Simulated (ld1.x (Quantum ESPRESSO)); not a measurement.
**Zr: pseudopotential generation**

- system: zirconium (Zr, Z = 40), core [Ar] 3d10 4s2, reference valence 4p6 4d2 5s1 5p1, valence charge 10.
- method: PAW potential, BLYP, scalar-relativistic, made with ld1.x (Quantum ESPRESSO) 7.5

## Input
```
 &input
   title='Zr', zed=40., rel=1, dft='BLYP', iswitch=3,
   config='[Kr] 4d2 5s1 5p1',
   nld=3, rlderiv=2.75, eminld=-4.0, emaxld=5.0, deld=0.02
 /
 &inputp
   pseudotype=3, lpaw=.true., tm=.true., lloc=-2, rcloc=2.55,
   nlcc=.true., new_core_ps=.true., rcore=1.60,
   which_augfun='PSQ', rmatch_augfun_nc=.true.,
   file_pseudopw='Zr.UPF', file_wfcaegen='ae.wfc', file_wfcncgen='nc.wfc', file_beta='beta', file_chi='chi', file_wfcusgen='us.wfc'
 /
6
5S  1  0   1.00   0.00  1.90  2.55  0.0
5S  1  0   0.00   0.05  1.90  2.55  0.0
4P  2  1   6.00   0.00  1.80  2.05  0.0
5P  3  1   1.00   0.00  1.80  2.05  0.0
4D  3  2   2.00   0.00  2.30  2.45  0.0
4D  3  2   0.00   0.05  2.30  2.45  0.0
 &test
   configts(1)='4p6 4d2 5s1 5p1'
 /
```

Hardware: 1 CPU thread, shared host.

Command:
```bash
ld1.x < Zr.in > Zr.out
```

## The program's output
```
     Program LD1 v.7.5
     --------------------------- All-electron run ----------------------------

     Zr
     scalar relativistic calculation

     atomic number is 40.00
     dft =BLYP   lsd =0 sic =0 latt =0  beta=0.20 tr2=1.0E-14
     Exchange-correlation= BLYP
                           (   1   3   1   3   0   0   0)
     mesh =1225 r(mesh) = 100.59681 a.u. xmin = -7.00 dx = 0.01250
     1 Ry =  13.60569312 eV, c = 137.03599908

     n l     nl                  e(Ry)          e(Ha)          e(eV)
     1 0     1S 1( 2.00)     -1310.4708      -655.2354    -17829.8633
     2 0     2S 1( 2.00)      -181.6443       -90.8222     -2471.3973
     2 1     2P 1( 6.00)      -162.0123       -81.0061     -2204.2891
     3 0     3S 1( 2.00)       -29.8109       -14.9054      -405.5975
     3 1     3P 1( 6.00)       -23.4177       -11.7089      -318.6142
     4 0     4S 1( 2.00)        -4.0820        -2.0410       -55.5382
     4 1     4P 1( 6.00)        -2.4599        -1.2299       -33.4685
     3 2     3D 1(10.00)       -12.9192        -6.4596      -175.7750
     4 2     4D 1( 2.00)        -0.3310        -0.1655        -4.5032
     5 0     5S 1( 1.00)        -0.3715        -0.1857        -5.0539
     5 1     5P 1( 1.00)        -0.1394        -0.0697        -1.8960

     final scf error:  6.0E-15 reached in  27 iterations

     Etot =   -7197.865349 Ry,   -3598.932674 Ha,  -97931.947074 eV

     Ekin =    7401.352160 Ry,    3700.676080 Ha,  100700.526190 eV
     Encl =  -17327.003808 Ry,   -8663.501904 Ha, -235745.896548 eV
     Eh   =    2956.511919 Ry,    1478.255959 Ha,   40225.393882 eV
     Exc  =    -228.725620 Ry,    -114.362810 Ha,   -3111.970598 eV

     normalization and overlap integrals

     s(1S/1S) =  1.000000  <r> =   0.0371  <r2> =    0.0019  r(max) =   0.0241
     s(2S/2S) =  1.000000  <r> =   0.1626  <r2> =    0.0312  r(max) =   0.1368
     s(2P/2P) =  1.000000  <r> =   0.1417  <r2> =    0.0245  r(max) =   0.1093
     s(3S/3S) =  1.000000  <r> =   0.4586  <r2> =    0.2412  r(max) =   0.4060
     s(3P/3P) =  1.000000  <r> =   0.4623  <r2> =    0.2491  r(max) =   0.4010
     s(4S/4S) =  1.000000  <r> =   1.2117  <r2> =    1.6661  r(max) =   1.0764
     s(4P/4P) =  1.000000  <r> =   1.3678  <r2> =    2.1494  r(max) =   1.1748
     s(3D/3D) =  1.000000  <r> =   0.4527  <r2> =    0.2479  r(max) =   0.3451
     s(4D/4D) =  1.000000  <r> =   2.2338  <r2> =    6.1937  r(max) =   1.6058
     s(5S/5S) =  1.000000  <r> =   3.6341  <r2> =   15.0872  r(max) =   3.0760
     s(5P/5P) =  1.000000  <r> =   5.0066  <r2> =   29.1512  r(max) =   4.0496

     ------------------------ End of All-electron run ------------------------

     --------------------- Generating PAW atomic setup --------------------

      Generating local potential from pseudized AE potential:
      Matching radius rcloc =   2.5500
      Enforcing V''(0)=0 (lloc=-2)

      Local pseudo, rcloc= 2.550 Estimated cut-off energy=     4.89 Ry

      Computing core charge for nlcc:

       r > 1.61 : true rho core
      Core charge pseudized with two Bessel functions
      Integrated core pseudo-charge :   3.34
      Wfc-us  5S rcutus= 2.550  Estimated cut-off energy=    18.41 Ry
      Wfc-us  5S rcutus= 2.550  Estimated cut-off energy=     6.72 Ry
      Wfc-us  4P rcutus= 2.036  Estimated cut-off energy=    20.26 Ry
      Wfc-us  5P rcutus= 2.036  Estimated cut-off energy=    36.85 Ry
      Wfc-us  4D rcutus= 2.426  Estimated cut-off energy=    19.52 Ry
      Wfc-us  4D rcutus= 2.426  Estimated cut-off energy=    21.43 Ry

     Required augmentation: PSQ   radius:    2.550000

     Q pseudized with Bessel functions
     Expected ecutrho=     103.5435 due to l1=  1   l2=  2

     Estimated PAW energy = -277.415445 Ryd

     The PAW screened D coefficients
    -0.62630    -0.33804     0.00000     0.00000     0.00000     0.00000
    -0.33804     0.21431     0.00000     0.00000     0.00000     0.00000
     0.00000     0.00000    -2.76870    -0.69883     0.00000     0.00000
     0.00000     0.00000    -0.69883    -0.36400     0.00000     0.00000
     0.00000     0.00000     0.00000     0.00000    -0.79525    -0.51573
     0.00000     0.00000     0.00000     0.00000    -0.51573    -0.33237

     The PAW descreened D coefficients (US)
    -2.35433    -0.16809     0.00000     0.00000     0.00000     0.00000
    -0.16809     0.41258     0.00000     0.00000     0.00000     0.00000
     0.00000     0.00000    -2.26832    -0.84340     0.00000     0.00000
     0.00000     0.00000    -0.84340    -0.51690     0.00000     0.00000
     0.00000     0.00000     0.00000     0.00000    -0.16577    -0.08273
     0.00000     0.00000     0.00000     0.00000    -0.08273    -0.03140

     ------------------- End of pseudopotential generation -------------------

     --------------------------- All-electron run ----------------------------

     Zr
     scalar relativistic calculation

     atomic number is 40.00
     dft = SLA  LYP  B88  BLYP   lsd =0 sic =0 latt =0  beta=0.20 tr2=1.0E-14
     Exchange-correlation=  SLA  LYP  B88  BLYP
                           (   1   3   1   3   0   0   0)
     mesh =1225 r(mesh) = 100.59681 a.u. xmin = -7.00 dx = 0.01250
     1 Ry =  13.60569312 eV, c = 137.03599908

     n l     nl                  e(Ry)          e(Ha)          e(eV)
     1 0     1S 1( 2.00)     -1310.4708      -655.2354    -17829.8633
     2 0     2S 1( 2.00)      -181.6443       -90.8222     -2471.3973
     2 1     2P 1( 6.00)      -162.0123       -81.0061     -2204.2891
     3 0     3S 1( 2.00)       -29.8109       -14.9054      -405.5975
     3 1     3P 1( 6.00)       -23.4177       -11.7089      -318.6142
     4 0     4S 1( 2.00)        -4.0820        -2.0410       -55.5382
     4 1     4P 1( 6.00)        -2.4599        -1.2299       -33.4685
     3 2     3D 1(10.00)       -12.9192        -6.4596      -175.7750
     4 2     4D 1( 2.00)        -0.3310        -0.1655        -4.5032
     5 0     5S 1( 1.00)        -0.3715        -0.1857        -5.0539
     5 1     5P 1( 1.00)        -0.1394        -0.0697        -1.8960

     final scf error:  6.0E-15 reached in  27 iterations

     Etot =   -7197.865349 Ry,   -3598.932674 Ha,  -97931.947074 eV

     Ekin =    7401.352160 Ry,    3700.676080 Ha,  100700.526190 eV
     Encl =  -17327.003808 Ry,   -8663.501904 Ha, -235745.896548 eV
     Eh   =    2956.511919 Ry,    1478.255959 Ha,   40225.393882 eV
     Exc  =    -228.725620 Ry,    -114.362810 Ha,   -3111.970598 eV

     normalization and overlap integrals

     s(1S/1S) =  1.000000  <r> =   0.0371  <r2> =    0.0019  r(max) =   0.0241
     s(2S/2S) =  1.000000  <r> =   0.1626  <r2> =    0.0312  r(max) =   0.1368
     s(2P/2P) =  1.000000  <r> =   0.1417  <r2> =    0.0245  r(max) =   0.1093
     s(3S/3S) =  1.000000  <r> =   0.4586  <r2> =    0.2412  r(max) =   0.4060
     s(3P/3P) =  1.000000  <r> =   0.4623  <r2> =    0.2491  r(max) =   0.4010
     s(4S/4S) =  1.000000  <r> =   1.2117  <r2> =    1.6661  r(max) =   1.0764
     s(4P/4P) =  1.000000  <r> =   1.3678  <r2> =    2.1494  r(max) =   1.1748
     s(3D/3D) =  1.000000  <r> =   0.4527  <r2> =    0.2479  r(max) =   0.3451
     s(4D/4D) =  1.000000  <r> =   2.2338  <r2> =    6.1937  r(max) =   1.6058
     s(5S/5S) =  1.000000  <r> =   3.6341  <r2> =   15.0872  r(max) =   3.0760
     s(5P/5P) =  1.000000  <r> =   5.0066  <r2> =   29.1512  r(max) =   4.0496

     ------------------------ End of All-electron run ------------------------

     Computing logarithmic derivative in   2.76597

       Warning: n=1, l=0 expected 0 nodes, found 1
       Setting wfc to zero for this iteration
       (This warning will only be printed once per wavefunction)

       Zero norm: self consistency problem; state:  3 (l=  0, j=0.0)

       Warning: n=2, l=1 expected 0 nodes, found 1
       Setting wfc to zero for this iteration
       (This warning will only be printed once per wavefunction)

       Zero norm: self consistency problem; state:  3 (l=  0, j=0.0)

       Warning: n=3, l=2 expected 0 nodes, found 1
       Setting wfc to zero for this iteration
       (This warning will only be printed once per wavefunction)

       Zero norm: self consistency problem; state:  3 (l=  0, j=0.0)
       Zero norm: self consistency problem; state:  3 (l=  0, j=0.0)
       Zero norm: self consistency problem; state:  3 (l=  0, j=0.0)
       Zero norm: self consistency problem; state:  3 (l=  0, j=0.0)
       Zero norm: self consistency problem; state:  3 (l=  0, j=0.0)
       Zero norm: self consistency problem; state:  3 (l=  0, j=0.0)
       Zero norm: self consistency problem; state:  3 (l=  0, j=0.0)
       Zero norm: self consistency problem; state:  3 (l=  0, j=0.0)
       Zero norm: self consistency problem; state:  3 (l=  0, j=0.0)
       Zero norm: self consistency problem; state:  3 (l=  0, j=0.0)
       Zero norm: self consistency problem; state:  3 (l=  0, j=0.0)
       Zero norm: self consistency problem; state:  3 (l=  0, j=0.0)
       Zero norm: self consistency problem; state:  3 (l=  0, j=0.0)
       Zero norm: self consistency problem; state:  3 (l=  0, j=0.0)
       Zero norm: self consistency problem; state:  3 (l=  0, j=0.0)
       Zero norm: self consistency problem; state:  3 (l=  0, j=0.0)
       Zero norm: self consistency problem; state:  3 (l=  0, j=0.0)
       Zero norm: self consistency problem; state:  3 (l=  0, j=0.0)
       Zero norm: self consistency problem; state:  3 (l=  0, j=0.0)
       Zero norm: self consistency problem; state:  3 (l=  0, j=0.0)
       Zero norm: self consistency problem; state:  3 (l=  0, j=0.0)
       Zero norm: self consistency problem; state:  3 (l=  0, j=0.0)
       Zero norm: self consistency problem; state:  3 (l=  0, j=0.0)
       Zero norm: self consistency problem; state:  3 (l=  0, j=0.0)
       Zero norm: self consistency problem; state:  3 (l=  0, j=0.0)
       Zero norm: self consistency problem; state:  3 (l=  0, j=0.0)
       Zero norm: self consistency problem; state:  3 (l=  0, j=0.0)
       Zero norm: self consistency problem; state:  3 (l=  0, j=0.0)
       Zero norm: self consistency problem; state:  3 (l=  0, j=0.0)
       Zero norm: self consistency problem; state:  3 (l=  0, j=0.0)
       Zero norm: self consistency problem; state:  3 (l=  0, j=0.0)
       Zero norm: self consistency problem; state:  3 (l=  0, j=0.0)
       Zero norm: self consistency problem; state:  3 (l=  0, j=0.0)
       Zero norm: self consistency problem; state:  3 (l=  0, j=0.0)
       Zero norm: self consistency problem; state:  3 (l=  0, j=0.0)
       Zero norm: self consistency problem; state:  3 (l=  0, j=0.0)
       Zero norm: self consistency problem; state:  3 (l=  0, j=0.0)
       Zero norm: self consistency problem; state:  3 (l=  0, j=0.0)
       Zero norm: self consistency problem; state:  3 (l=  0, j=0.0)
       Zero norm: self consistency problem; state:  3 (l=  0, j=0.0)
       Zero norm: self consistency problem; state:  3 (l=  0, j=0.0)
       Zero norm: self consistency problem; state:  3 (l=  0, j=0.0)

 %%%%%%%%%%%%%%%%%%%%%%%%%%%%%%%%%%%%%%%%%%%%%%%%%%%%%%%%%%%%%%%%%%%%%%%%%%%%%%
     Error in routine run_pseudo (1):
     Errors in PS-KS equation
 %%%%%%%%%%%%%%%%%%%%%%%%%%%%%%%%%%%%%%%%%%%%%%%%%%%%%%%%%%%%%%%%%%%%%%%%%%%%%%

     stopping ...
```

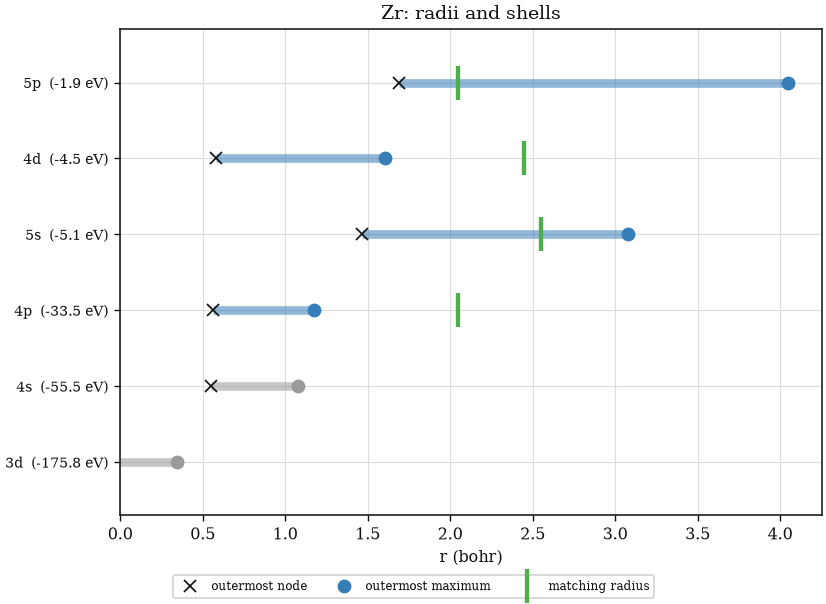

Figure 1. Outer shells of the all-electron reference atom: each bar runs from the outermost node (or the nucleus) to the outermost maximum of u(r); the tick is the radius chosen for the pseudo-wave. Shells without a tick have no pseudo-wave of their own. Levels, nodes and maxima are from ld1.x, scalar-relativistic.

- Radii against the shells: 4p: 2.05 bohr, outside the maximum; 5s: 2.55 bohr, between node and maximum; 4d: 2.45 bohr, outside the maximum; 5p: 2.05 bohr, between node and maximum.

## Outcome

- outcome: ended with an error
- wall time: 1.5 s

## Diagnosis

The generator stopped with the message “run_pseudo: Errors in PS-KS equation”. In words: the pseudo-atom solver did not find the valence states with the expected number of nodes, which is the usual sign of a ghost state.
